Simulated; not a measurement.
C3H7NOSi2 (SMILES C#C[SiH2]N([SiH3])C=O)

```xyz
14

C    -1.0705    1.3332   -2.1379
C    -0.0076    1.2174   -1.5334
C     0.7148    0.2274    1.7146
N     1.5057   -0.1856    0.6541
O     0.1398    1.3068    1.7286
Si    1.5951    1.0383   -0.6668
Si    2.3217   -1.7728    0.5858
H    -2.0109    1.4394   -2.6634
H     2.5900    0.4324   -1.6167
H     2.1014    2.3473   -0.1546
H     3.8086   -1.5919    0.4840
H     1.8370   -2.5556   -0.5995
H     1.9700   -2.4821    1.8613
H     0.6473   -0.5091    2.5627
```

Geometry: PBE-D3(BJ)/def2-SVP.

The calculation used an electronic-structure code, isolated molecule in a Gaussian basis; Kohn-Sham density functional theory, functional PBE0.

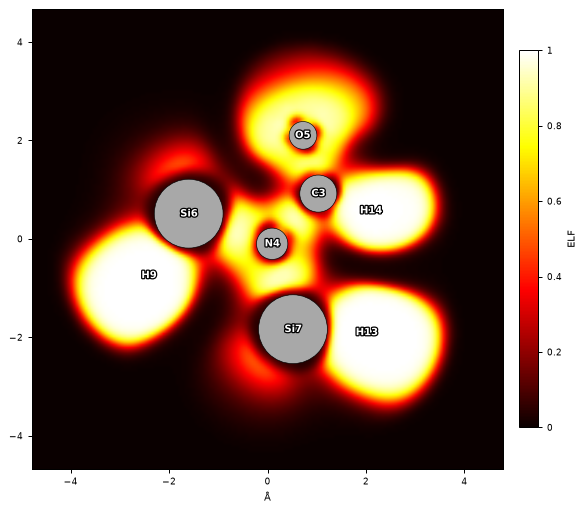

Figure 1. Electron localisation function on the plane of atoms Si6, N4 and Si7. Grey discs cover the atomic cores.

> Interpret the plot.

The plane passes through C, N, O, Si and H nuclei.
C–O (1.22 Å): the ELF peaks at about 0.85 between the atoms (a multiple bond).
C–N (1.39 Å): the ELF peaks at about 0.90 between the atoms; a covalent bond.
Si–N (1.79 Å): the ELF peaks at about 0.90 between the atoms, as expected for a shared but strongly polarised pair.
Si–H (1.50 Å): the ELF climbs to about 1 towards the hydrogen, as it does in any bond to H.
The ELF also peaks beside O5, away from the bonds: lone-pair regions.

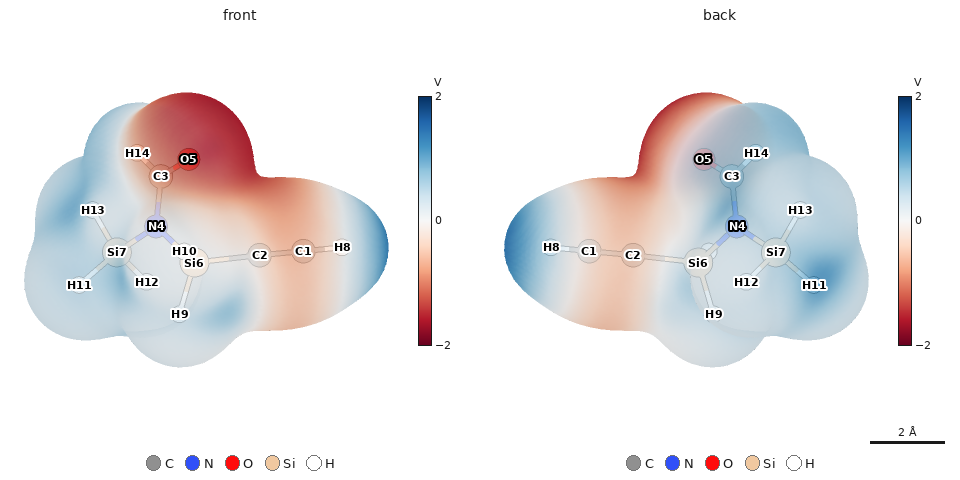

Figure 2. The molecular electrostatic potential painted on the density surface at 0.001 e/bohr³, seen from the front and from behind; red is negative and blue positive.

> Which sites attract a positive test charge, and which a negative one?

A positive charge is drawn to the negative regions and a negative charge to the positive ones. The most negative region (about −1.6 V, or −37 kcal/mol for a unit charge) lies over O5, the most positive (about +1.4 V, or +32 kcal/mol for a unit charge) over H8. O5 is a likely acceptor of a hydrogen bond.

> How polar is the molecule by this calculation?

Its dipole moment is 2.69 D.

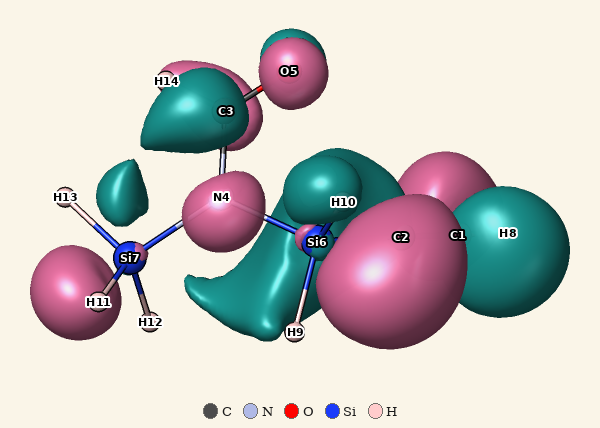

Figure 3. One frontier orbital at ±0.08 Å⁻³ᐟ² (teal and pink are the two phases), seen across its widest extent.

> Which orbital is it: HOMO or LUMO?

The LUMO, at −0.67 eV. By Hirshfeld shares it lies mainly on C1 (about 20 %), Si6 (about 20 %), C2 (about 15 %), Si7 (about 10 %) and C3 (about 5 %).

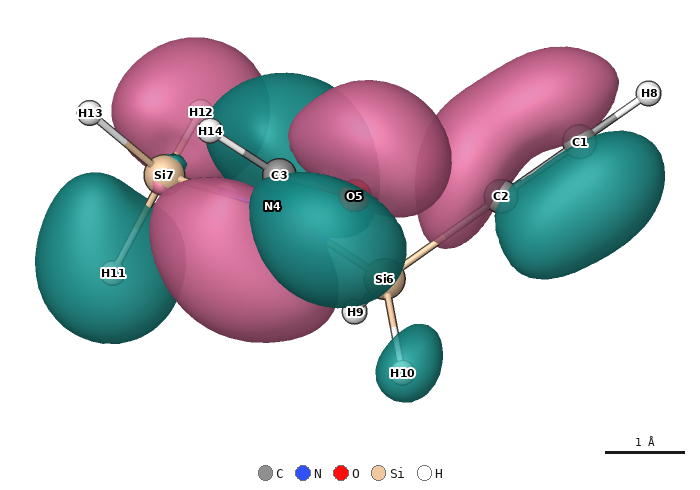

Figure 4. The HOMO−1 at ±0.06 Å⁻³ᐟ² (teal and pink are the two phases), seen from one side.

> Where does this orbital lie, and at what energy?

Its weight (Hirshfeld) is mainly on N4 (about 35 %), O5 (about 20 %), C2 (about 5 %), C1 (about 5 %) and C3 (about 5 %). Its energy is −8.21 eV.

Run time: the run behind this (14 atoms in its input) took 8.1 s of wall time on 2 threads of Intel Xeon Platinum 8375C (Ice Lake). The command was `dft run input.yaml --threads 2 --pin off --max-ram 5220MiB --events-out events.jsonl --progress --plain --runs-dir runs`. The host was shared, and the program was a development build.
